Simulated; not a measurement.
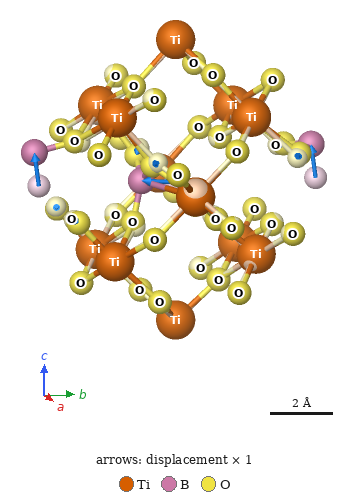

A relaxation of a defect cell of composition Ti$_{22}$B$_{2}$O$_{48}$. The starting structure is drawn faded, the final one solid; blue arrows show the displacements, at their true length.

Style: ball-and-stick. Shown: the atoms within 5.0 Å of the atom that moves most (axes of the cell of the calculation, reduced to other axes (origin shifted)), slightly off an axis. Lengths and directions refer to the drawn axes.

The calculation used DFT, PBEsol, PAW, plane waves. Set-up: plane-wave cutoff 420 eV; k-point mesh 1 × 1 × 1; mesh shifted by (0.25, 0.25, 0.25); no spin polarisation; atoms relaxed in a fixed cell; force threshold 0.03 eV/Å; at most 80 steps.

### Which element moves most?

Boron: up to 1.13 Å, against 0.35 Å for oxygen.

### What did the optimiser do to the structure, and how much energy did it gain?

The energy falls by 9.691 eV per cell of the calculation in 14 geometry steps. The largest force component goes from 1.7 to 0.0097 eV/Å. The largest move is that of a B atom, 1.13 Å along −b. Largest moves by element: B 1.13 Å, O 0.35 Å, Ti 0.20 Å. The lattice vectors keep their values. Some distances before and after: B–O 1.929 → 2.906 Å, B–O 1.949 → 2.904 Å, B–O 1.964 → 2.910 Å, B–O 2.008 → 2.935 Å. New bonds form: B–O (1.93 → 1.40 Å), B–O (1.94 → 1.38 Å), B–O (1.94 → 1.40 Å), B–O (1.95 → 1.38 Å). Among the angles between lasting bonds that change: Ti–O–Ti 129.0° → 145.1°, Ti–O–Ti 130.5° → 145.4°, Ti–O–Ti 131.7° → 121.3°.

Time and hardware: the PBEsol relaxation behind this (72 atoms in its input) took 29 s of wall time on one NVIDIA H100 GPU, with 2 threads of AMD EPYC 7R13. Launch command: `dft run in.yaml --threads 2 --pin off --max-ram 20900MiB --runs-dir r --events-out ev --progress --plain --backend cuda --devices 0, --max-vram 18GiB`. The host was shared with other jobs. The program was a development build.
